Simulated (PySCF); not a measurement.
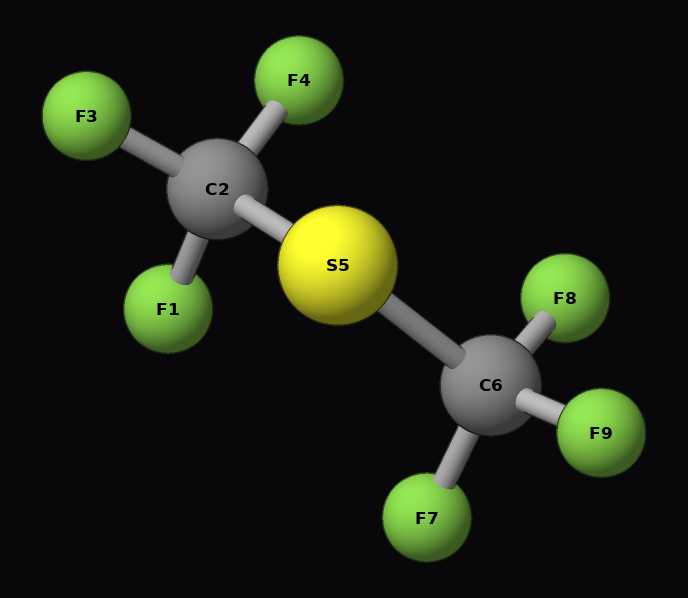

The questions are on isotropic NMR shieldings of the F atoms. The computed structure is the end point of a PBE0-D3(BJ)/def2-SVP optimisation. No frequency run is at hand to confirm it as a minimum. Method: GIAO PBE0/pcSseg-1 NMR shielding, non-relativistic, gas phase (PySCF 2.14.0).

**Which F atom is the most shielded (lowest chemical shift)?**

F3, F9 (230.9 to 231.1 ppm).

**Which F atom is the least shielded (highest chemical shift)?**

F4, F7 (216.1 to 216.3 ppm).

**How wide is the range of F shifts?**

15.0 ppm.

Give the isotropic NMR shieldings of the F atoms atom by atom.

```json
{"atom": "F1", "σ (ppm)": "218.8"}
{"atom": "F3", "σ (ppm)": "230.9"}
{"atom": "F4", "σ (ppm)": "216.1"}
{"atom": "F7", "σ (ppm)": "216.3"}
{"atom": "F8", "σ (ppm)": "218.7"}
{"atom": "F9", "σ (ppm)": "231.1"}
```

The PBE0/pcSseg-1 NMR shielding run behind this (9 atoms in its input) took 15 s (wall time) on one thread of Arm Neoverse V1, with a peak memory of 0.93 GiB. The host was shared, so the time is rough.
